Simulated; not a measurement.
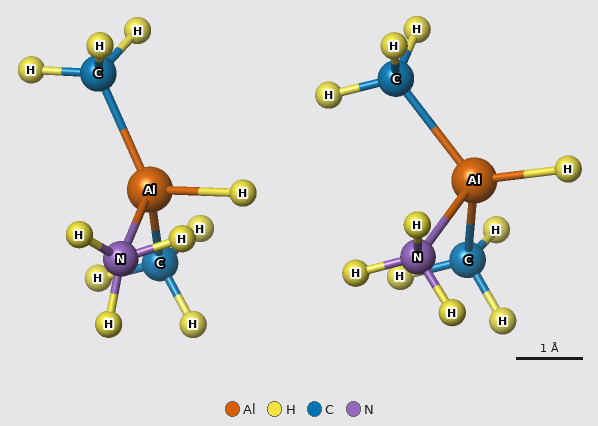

Two geometries of C2H10AlN (started from a transition state, displaced along its imaginary mode), drawn at one scale. One is the start of a relaxation, the other its converged end. The picture is a ball-and-stick view, seen from a free direction.

Computed with RKS PBE0-D4/def2-TZVP. Set-up: force threshold 0.005 eV/Å; at most 200 steps.

### Which of the two is the end point?

The right one is the relaxed one. The atom that moves furthest after the best rigid fit is an H atom (1.22 Å). By element the largest moves are H 1.22 Å, Al 0.42 Å, C 0.16 Å, N 0.11 Å. Near-neighbour distances that change, for instance: Al–H 1.702 → 1.612 Å, Al–N 1.989 → 2.072 Å, H–N 0.993 → 1.015 Å, Al–C 1.957 → 1.977 Å. Bond angles that change, for instance: Al–N–H 67.5° → 110.5°, H–Al–N 74.5° → 97.5°, C–Al–N 111.8° → 100.7°. After 29 accepted moves (32 points after the start) the energy has fallen by 0.902 eV. Largest force component: 3.5 eV/Å at the start, 0.00062 eV/Å at the end. The line search rejected the trial steps at points 12, 22, 27 of the run, counted from 0. The forces were under the threshold at step 26 (counted from 0), but the run went on from there.

Cost: a run of the PBE0-D4/def2-TZVP calculation behind this (14 atoms in its input) took 88 s of wall time on 4 threads of Arm Neoverse V1. The command was `dft run in.yaml --threads 4 --pin off --events-out ev --progress --plain --max-ram 9574MiB`. The host was shared, and the program was a development build.
